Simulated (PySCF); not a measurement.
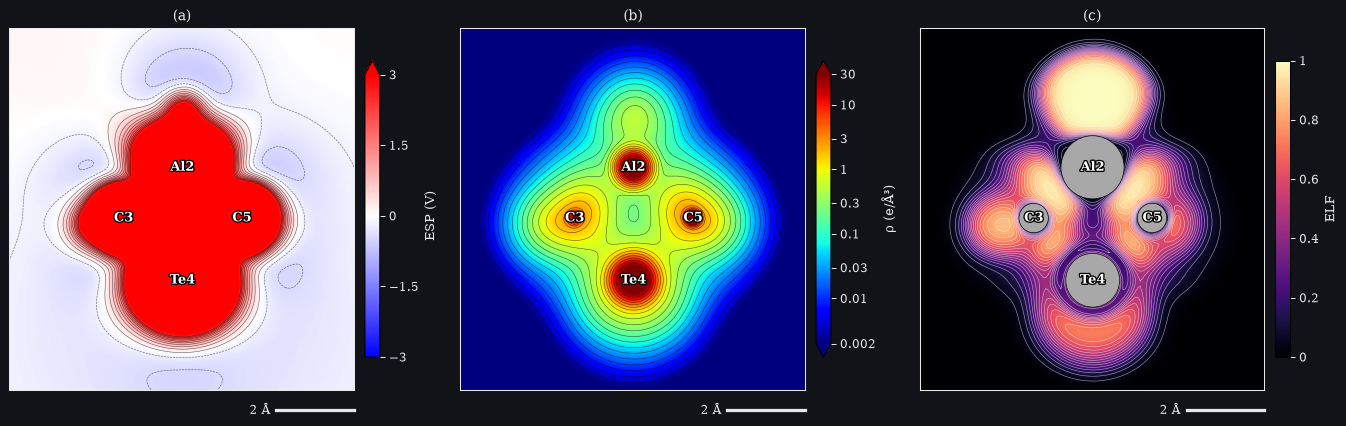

Figure 1: C2H8AlNTe. (a) molecular electrostatic potential; (b) total electron density; (c) electron localisation function on the plane of atoms Al2, C5 and Te4. Grey discs cover the atomic cores in the ELF map.

Geometry: GFN2-xTB.

Computed with PBE/pcSseg-1 Te:x2c-TZVPall-2c, SCF density, gas phase, X2C in PySCF.

```xyz
13

N     1.7058   -0.1992   -0.4333
Al    0.0701   -0.1103    0.8305
C    -1.1831   -1.3646   -0.1095
Te   -2.1021    0.4314   -1.0135
C    -0.7558    1.6292    0.2662
H     2.1423   -1.1150   -0.3619
H     1.4596   -0.0365   -1.4078
H     2.3850    0.5038   -0.1533
H     0.7586   -0.3721    2.1868
H    -1.9551   -1.8803    0.4638
H    -0.8929   -2.0495   -0.9106
H    -0.2650    2.3830   -0.3540
H    -1.3718    2.1807    0.9789
```

Q: What does the map show?

A: Atoms in the plane: Al, C and Te. C–Al (2.01 Å): ρ at the midpoint is about 0.64 e/Å³; the ELF peaks at about 0.95 between the atoms (a shared but strongly polarised pair). C–Te (2.21 Å): ρ is about 0.69 e/Å³ halfway; the ELF peaks at about 0.85 between the atoms (a shared electron pair). Al–Te (2.90 Å): the density is about 0.25 e/Å³ at the midpoint; the ELF is about 0.25 at the midpoint. Outside the dense part of the molecule the potential is most negative (−0.6 V) near H9, which lies off the plane.

Time and hardware: the PBE/pcSseg-1 Te:x2c-TZVPall-2c NMR shielding run behind this (13 atoms in its input) needed 2.5 min (wall time) on one thread of Intel Xeon Platinum 8259CL, with a peak memory of 0.92 GiB. The host was shared with other jobs.
